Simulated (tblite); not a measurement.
**Geometry relaxation, with input and output: C$_{6}$H$_{11}$BOSi**

- system: C$_{6}$H$_{11}$BOSi
- method: GFN2-xTB geometry optimisation, gas phase (tblite 0.8.0)

It belongs to a series of runs on one base structure; here: H on Si replaced by isopropenyl.

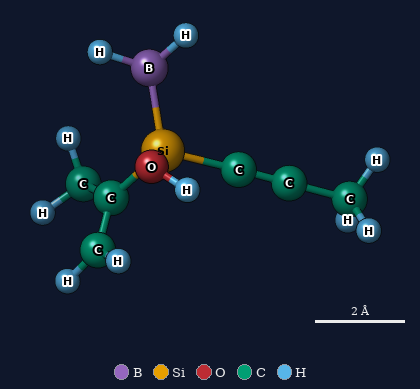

**Figure 1.** The starting structure (ball-and-stick view, seen at a tilt).

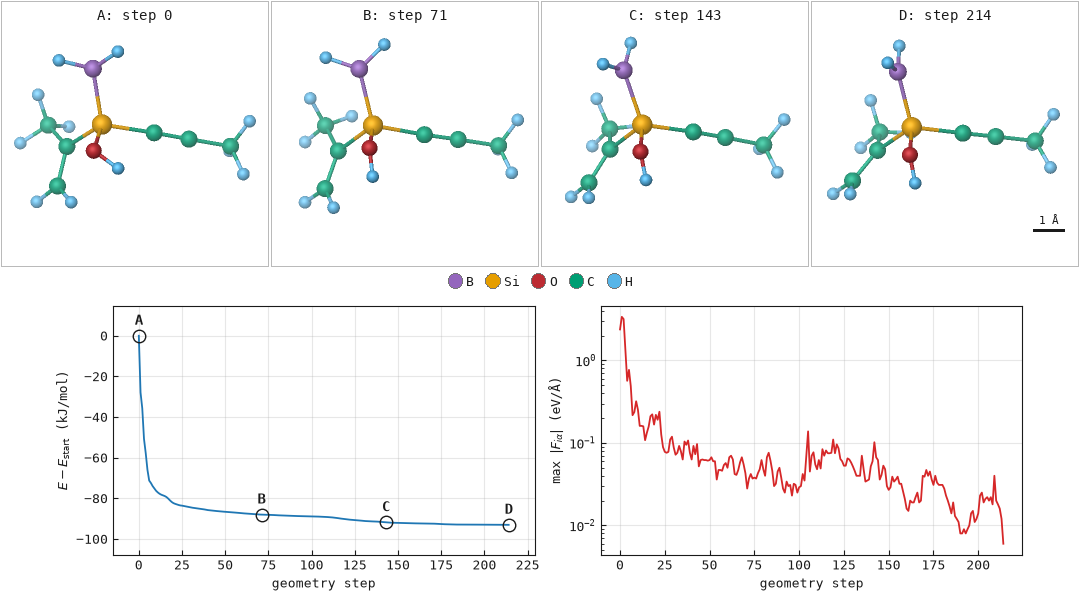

**Figure 2.** Frames of the relaxation (ball-and-stick view, seen at a tilt) above the curves, on which the letters mark them (steps are counted from 0).

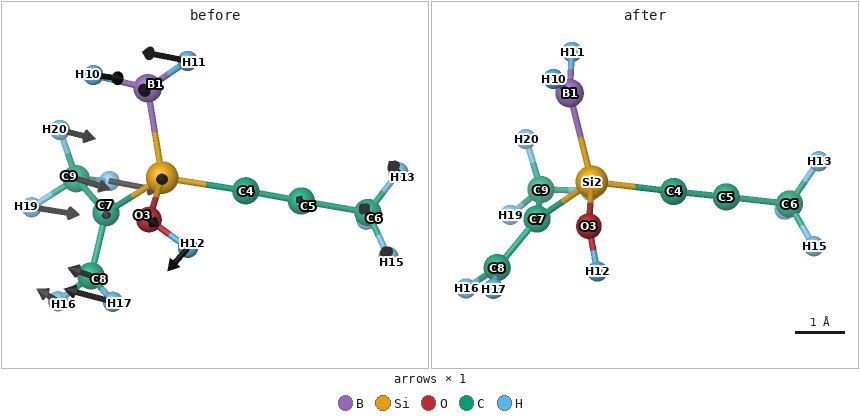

**Figure 3.** Before (left) and after (right) the relaxation, at one scale (ball-and-stick view, seen at a tilt). The black arrows give the displacements, at true length. After 214 geometry steps the energy has fallen by 93.0 kJ/mol. The largest force component goes from 2.4 to 0.006 eV/Å. H11 moves most after the best rigid fit: 1.45 Å. Largest moves by element: H 1.45 Å, C 0.76 Å, B 0.41 Å, Si 0.30 Å, O 0.29 Å. Among the contacts that change: Si2–O3 1.745 → 1.646 Å, Si2–C7 1.820 → 1.915 Å, O3–H12 1.001 → 0.954 Å, C6–H15 1.133 → 1.090 Å. Among the angles that change: Si2–O3–H12 104.3° → 120.9°, Si2–C7–C9 125.6° → 116.3°, C4–Si2–C7 110.5° → 102.0°. (Atoms are counted from 1 in the order of the input.)

These pictures come from the run below.

## The input
```
{"job": {"kind": "relax", "xc": "GFN2-xTB", "basis": "xTB"}, "charge": 0, "multiplicity": 1}
B      0.118800     2.242900    -1.362900
Si    -0.071400     0.971800     0.059600
O     -0.036400     1.896900     1.539300
C      1.330100    -0.207200     0.065900
C      2.258600    -0.999400     0.096400
C      3.365700    -1.959100     0.110800
C     -1.656800     0.077700     0.092100
C     -2.138900    -0.257700     1.312400
C     -2.442400    -0.309200    -1.082500
H     -0.780100     3.039300    -1.457200
H      1.193000     2.730800    -1.527700
H      0.636600     1.425200     2.110300
H      4.213100    -1.537600    -0.441800
H      2.978500    -2.904200    -0.285600
H      3.744300    -2.114100     1.166900
H     -3.075900    -0.787600     1.440200
H     -1.563800     0.019500     2.193400
H     -2.080500    -1.302400    -1.462000
H     -3.502800    -0.478100    -0.720100
H     -2.495000     0.463000    -1.850300
```

The first line tells a small driver script what to run in tblite; the rest is the geometry in Å.

Run as:
```bash
OMP_NUM_THREADS=1 python <driver script> task.json out
```

## What the program printed
```
step      E/eV     max force
  0    -690.24941    3.052
  1    -690.53862    4.395
  2    -690.61946    4.215
  3    -690.77539    1.428
  4    -690.84782    0.764
  5    -690.93287    1.010
  6    -690.98763    0.530
  7    -691.00016    0.229
  8    -691.01589    0.279
  9    -691.02830    0.324
 10    -691.03990    0.262
 11    -691.04825    0.177
 12    -691.05496    0.189
 13    -691.05975    0.170
 14    -691.06323    0.138
 15    -691.06663    0.138
 16    -691.07169    0.169
 17    -691.07943    0.263
 18    -691.08848    0.259
 19    -691.09661    0.223
 20    -691.10258    0.236
 21    -691.10632    0.217
 22    -691.10937    0.250
 23    -691.11213    0.137
 24    -691.11451    0.116
 25    -691.11553    0.114
 26    -691.11729    0.086
 27    -691.11852    0.093
 28    -691.12035    0.134
 29    -691.12243    0.154
 30    -691.12452    0.119
 31    -691.12606    0.089
 32    -691.12727    0.088
 33    -691.12857    0.106
 34    -691.12998    0.111
 35    -691.13118    0.083
 36    -691.13217    0.112
 37    -691.13330    0.098
 38    -691.13490    0.113
 39    -691.13680    0.098
 40    -691.13826    0.080
 41    -691.13933    0.113
 42    -691.14026    0.085
 43    -691.14135    0.104
 44    -691.14232    0.071
 45    -691.14304    0.067
 46    -691.14370    0.070
 47    -691.14452    0.084
 48    -691.14541    0.072
 49    -691.14624    0.078
 50    -691.14700    0.082
 51    -691.14785    0.079
 52    -691.14884    0.070
 53    -691.14971    0.063
 54    -691.15028    0.041
 55    -691.15068    0.048
 56    -691.15111    0.048
 57    -691.15174    0.057
 58    -691.15263    0.076
 59    -691.15361    0.068
 60    -691.15445    0.055
 61    -691.15511    0.074
 62    -691.15568    0.085
 63    -691.15642    0.085
 64    -691.15735    0.049
 65    -691.15782    0.044
 66    -691.15829    0.056
 67    -691.15889    0.079
 68    -691.15970    0.077
 69    -691.16046    0.061
 70    -691.16091    0.052
 71    -691.16116    0.038
 72    -691.16143    0.041
 73    -691.16179    0.043
 74    -691.16216    0.040
 75    -691.16243    0.042
 76    -691.16263    0.042
 77    -691.16293    0.045
 78    -691.16340    0.067
 79    -691.16403    0.078
 80    -691.16455    0.057
 81    -691.16493    0.050
 82    -691.16532    0.076
 83    -691.16583    0.086
 84    -691.16637    0.077
 85    -691.16676    0.054
 86    -691.16700    0.035
 87    -691.16720    0.039
 88    -691.16753    0.054
 89    -691.16795    0.060
 90    -691.16829    0.041
 91    -691.16850    0.028
 92    -691.16867    0.027
 93    -691.16886    0.041
 94    -691.16909    0.040
 95    -691.16933    0.032
 96    -691.16952    0.029
 97    -691.16967    0.039
 98    -691.16981    0.040
 99    -691.16999    0.029
100    -691.17031    0.033
101    -691.17048    0.033
102    -691.17075    0.048
103    -691.17103    0.035
104    -691.17142    0.081
105    -691.17175    0.185
106    -691.17227    0.054
107    -691.17278    0.080
108    -691.17319    0.090
109    -691.17358    0.062
110    -691.17416    0.054
111    -691.17491    0.073
112    -691.17565    0.055
113    -691.17661    0.095
114    -691.17775    0.073
115    -691.17891    0.099
116    -691.18043    0.079
117    -691.18159    0.097
118    -691.18278    0.100
119    -691.18367    0.140
120    -691.18514    0.084
121    -691.18631    0.127
122    -691.18700    0.087
123    -691.18768    0.082
124    -691.18829    0.082
125    -691.18916    0.072
126    -691.18995    0.060
127    -691.19072    0.079
128    -691.19155    0.078
129    -691.19229    0.078
130    -691.19327    0.069
131    -691.19404    0.061
132    -691.19464    0.051
133    -691.19516    0.049
134    -691.19562    0.049
135    -691.19589    0.080
136    -691.19616    0.059
137    -691.19654    0.038
138    -691.19698    0.037
139    -691.19770    0.041
140    -691.19843    0.058
141    -691.19939    0.068
142    -691.19995    0.116
143    -691.20051    0.075
144    -691.20128    0.066
145    -691.20190    0.037
146    -691.20249    0.054
147    -691.20276    0.057
148    -691.20305    0.052
149    -691.20343    0.030
150    -691.20362    0.029
151    -691.20382    0.031
152    -691.20405    0.040
153    -691.20435    0.042
154    -691.20464    0.042
155    -691.20491    0.043
156    -691.20517    0.033
157    -691.20541    0.033
158    -691.20560    0.031
159    -691.20573    0.025
160    -691.20583    0.021
161    -691.20594    0.018
162    -691.20606    0.022
163    -691.20618    0.026
164    -691.20628    0.027
165    -691.20638    0.031
166    -691.20651    0.029
167    -691.20664    0.029
168    -691.20677    0.026
169    -691.20692    0.045
170    -691.20716    0.046
171    -691.20752    0.056
172    -691.20807    0.054
173    -691.20868    0.050
174    -691.20927    0.045
175    -691.20970    0.035
176    -691.21003    0.041
177    -691.21032    0.038
178    -691.21063    0.037
179    -691.21099    0.039
180    -691.21131    0.032
181    -691.21152    0.029
182    -691.21171    0.031
183    -691.21186    0.025
184    -691.21196    0.023
185    -691.21204    0.018
186    -691.21211    0.024
187    -691.21216    0.017
188    -691.21220    0.015
189    -691.21223    0.011
190    -691.21225    0.011
191    -691.21227    0.011
192    -691.21229    0.012
193    -691.21231    0.011
194    -691.21233    0.011
195    -691.21236    0.013
196    -691.21239    0.016
197    -691.21242    0.015
198    -691.21246    0.012
199    -691.21251    0.015
200    -691.21256    0.017
201    -691.21261    0.024
202    -691.21267    0.026
203    -691.21273    0.021
204    -691.21281    0.025
205    -691.21290    0.023
206    -691.21300    0.021
207    -691.21309    0.023
208    -691.21317    0.025
209    -691.21321    0.056
210    -691.21326    0.024
211    -691.21329    0.022
212    -691.21332    0.021
213    -691.21334    0.013
214    -691.21336    0.007
```

## Trajectory as extended XYZ (Å, eV, eV/Å), 5 of the 215 frames kept, from step=0 to step=214
```
20
Properties=species:S:1:pos:R:3:forces:R:3 step=0 energy=-690.24941
B     0.1188    2.2429   -1.3629    0.0360   2.0990   0.5470
Si   -0.0714    0.9718    0.0596    0.7720   1.6380   0.7350
O    -0.0364    1.8969    1.5393    1.6040  -2.0170  -0.4970
C     1.3301   -0.2072    0.0659    1.7120  -1.6310   0.3040
C     2.2586   -0.9994    0.0964   -0.6620   0.6180   0.1060
C     3.3657   -1.9591    0.1108   -0.1000   0.4570   1.0110
C    -1.6568    0.0777    0.0921   -1.5400  -1.1380   2.3770
C    -2.1389   -0.2577    1.3124    0.6360   0.3480  -0.7740
C    -2.4424   -0.3092   -1.0825   -1.5500  -1.0800  -0.2440
H    -0.7801    3.0393   -1.4572    0.4350  -0.5960  -0.4890
H     1.1930    2.7308   -1.5277   -0.4050  -0.4130  -0.4170
H     0.6366    1.4252    2.1103   -1.2390   1.1410  -0.6480
H     4.2131   -1.5376   -0.4418   -0.2780  -0.3630  -0.1710
H     2.9785   -2.9042   -0.2856    0.4570   0.1990  -0.0090
H     3.7443   -2.1141    1.1669   -0.5920   0.0840  -0.9900
H    -3.0759   -0.7876    1.4402    0.1650   0.1470   0.1050
H    -1.5638    0.0195    2.1934   -0.4550  -0.2680  -0.1730
H    -2.0805   -1.3024   -1.4620   -0.2350   1.0440  -0.0720
H    -3.5028   -0.4781   -0.7201    0.9170   0.0390  -0.6170
H    -2.4950    0.4630   -1.8503    0.3220  -0.3080  -0.0840
20
Properties=species:S:1:pos:R:3:forces:R:3 step=54 energy=-691.15028
B     0.0414    2.3963   -1.3046    0.0010  -0.0180  -0.0010
Si    0.0108    1.0807    0.1488    0.0020  -0.0190   0.0360
O     0.2206    1.9133    1.5551    0.0130   0.0360  -0.0020
C     1.3334   -0.2363    0.0694    0.0050   0.0190   0.0220
C     2.2383   -1.0329    0.0794   -0.0040  -0.0110  -0.0350
C     3.3088   -2.0071    0.0630   -0.0130  -0.0070  -0.0020
C    -1.6169    0.0843    0.2632   -0.0090   0.0010  -0.0030
C    -2.1856   -0.2319    1.4180   -0.0120   0.0130   0.0150
C    -2.2624   -0.2966   -1.0351   -0.0170  -0.0100   0.0140
H    -0.9291    2.9271   -1.6813   -0.0150   0.0260   0.0190
H     1.0268    2.6469   -1.8775    0.0350   0.0020  -0.0020
H     0.1724    1.4553    2.3906    0.0130   0.0210  -0.0020
H     4.1399   -1.6413   -0.5400   -0.0040   0.0060   0.0030
H     2.9485   -2.9434   -0.3620    0.0070  -0.0300  -0.0100
H     3.6632   -2.1943    1.0766   -0.0070   0.0140   0.0010
H    -3.1302   -0.7553    1.4800    0.0330  -0.0150  -0.0080
H    -1.7351    0.0238    2.3642   -0.0260  -0.0010  -0.0060
H    -1.6486   -1.0358   -1.5498    0.0120   0.0250  -0.0060
H    -3.2540   -0.7167   -0.8776   -0.0130  -0.0280  -0.0120
H    -2.3473    0.5746   -1.6835   -0.0010  -0.0260  -0.0200
20
Properties=species:S:1:pos:R:3:forces:R:3 step=107 energy=-691.17278
B     0.0564    2.4753   -1.2554   -0.0480   0.0090  -0.0080
Si   -0.0029    1.1842    0.2149    0.0290  -0.0150  -0.0020
O     0.1789    2.0354    1.6118   -0.0060   0.0030   0.0110
C     1.3232   -0.1289    0.1404   -0.0410   0.0280   0.0180
C     2.1609   -0.9916    0.0649    0.0340  -0.0700  -0.0170
C     3.1569   -2.0383   -0.0229    0.0000   0.0080   0.0090
C    -1.5775    0.0987    0.2830   -0.0290  -0.0060   0.0290
C    -2.2287   -0.1669    1.4068   -0.0010  -0.0090   0.0030
C    -2.0596   -0.4654   -1.0207    0.0020  -0.0160  -0.0050
H    -0.7899    3.2598   -1.4402    0.0020   0.0120   0.0190
H     0.9321    2.4545   -2.0284    0.0030   0.0020  -0.0090
H     0.1702    1.5938    2.4576   -0.0050   0.0020  -0.0190
H     3.9874   -1.7176   -0.6507    0.0090   0.0120  -0.0140
H     2.7135   -2.9361   -0.4532   -0.0010  -0.0100  -0.0070
H     3.5371   -2.2751    0.9702    0.0090  -0.0050   0.0180
H    -3.1085   -0.7948    1.4319   -0.0110   0.0050  -0.0140
H    -1.9230    0.2280    2.3620    0.0360   0.0270  -0.0150
H    -1.2510   -0.9819   -1.5367    0.0170   0.0110   0.0330
H    -2.8810   -1.1643   -0.8676   -0.0010   0.0270  -0.0330
H    -2.3996    0.3419   -1.6707    0.0020  -0.0150   0.0020
20
Properties=species:S:1:pos:R:3:forces:R:3 step=160 energy=-691.20583
B    -0.0869    2.6045   -1.1394    0.0030  -0.0040  -0.0050
Si    0.0078    1.2212    0.2332    0.0090   0.0050   0.0070
O     0.2123    1.9627    1.6886   -0.0020  -0.0070  -0.0010
C     1.3407   -0.0783    0.0654   -0.0160  -0.0110   0.0080
C     2.1385   -0.9791   -0.0053   -0.0030   0.0020  -0.0040
C     3.1009   -2.0577   -0.0824    0.0030   0.0060  -0.0010
C    -1.5561    0.1135    0.2618   -0.0010  -0.0040   0.0080
C    -2.3739    0.0460    1.3021    0.0030   0.0050  -0.0010
C    -1.8081   -0.6909   -0.9773   -0.0020   0.0020   0.0070
H    -0.2748    3.7282   -0.8816    0.0080  -0.0060   0.0020
H    -0.0034    2.3276   -2.2728    0.0050  -0.0040   0.0060
H     0.2914    1.4550    2.4922   -0.0130   0.0020  -0.0020
H     3.9359   -1.7755   -0.7231    0.0040   0.0070  -0.0080
H     2.6275   -2.9510   -0.4908    0.0020   0.0080   0.0000
H     3.4808   -2.2846    0.9137    0.0090  -0.0070  -0.0020
H    -3.2525   -0.5846    1.3086    0.0060   0.0070   0.0100
H    -2.2048    0.6219    2.1978   -0.0120   0.0020  -0.0140
H    -0.9403   -1.3123   -1.1922   -0.0040  -0.0100  -0.0050
H    -2.6851   -1.3277   -0.8721    0.0060   0.0060   0.0030
H    -1.9551   -0.0282   -1.8294   -0.0060   0.0020  -0.0060
20
Properties=species:S:1:pos:R:3:forces:R:3 step=214 energy=-691.21336
B     0.0259    2.5511   -1.1059    0.0020  -0.0050   0.0000
Si   -0.0191    1.1695    0.2714   -0.0050   0.0010   0.0030
O     0.1617    1.9018    1.7342   -0.0010  -0.0040   0.0060
C     1.3064   -0.1371    0.1036   -0.0020   0.0050  -0.0020
C     2.1582   -0.9798   -0.0257   -0.0010  -0.0040   0.0030
C     3.1790   -1.9959   -0.1700    0.0010   0.0000   0.0000
C    -1.6177    0.1150    0.2787    0.0010  -0.0020  -0.0010
C    -2.4982    0.1594    1.2683    0.0010   0.0010   0.0000
C    -1.8373   -0.7640   -0.9147    0.0000  -0.0010  -0.0050
H     0.0825    3.6883   -0.8481   -0.0030   0.0060  -0.0020
H    -0.0117    2.2631   -2.2388   -0.0010  -0.0010   0.0010
H     0.1462    1.3942    2.5416    0.0010   0.0050  -0.0010
H     3.9685   -1.6407   -0.8324   -0.0010  -0.0030  -0.0040
H     2.7452   -2.9034   -0.5900    0.0050  -0.0020  -0.0020
H     3.6130   -2.2293    0.8022    0.0000  -0.0020   0.0010
H    -3.4024   -0.4334    1.2699    0.0010  -0.0020  -0.0050
H    -2.3586    0.7964    2.1266    0.0010   0.0040   0.0030
H    -0.9828   -1.4249   -1.0498    0.0010  -0.0030   0.0050
H    -2.7393   -1.3646   -0.8100    0.0010   0.0030   0.0020
H    -1.9245   -0.1551   -1.8140    0.0000   0.0010  -0.0020
```

## Summary

- outcome: converged
- total energy: −691.2134 eV
- hardware: 1 CPU thread, shared host
- wall time: 1.5 s
- peak memory: 0.18 GiB

Hardware used: one thread of Arm Neoverse V2. The machine was shared with other jobs.
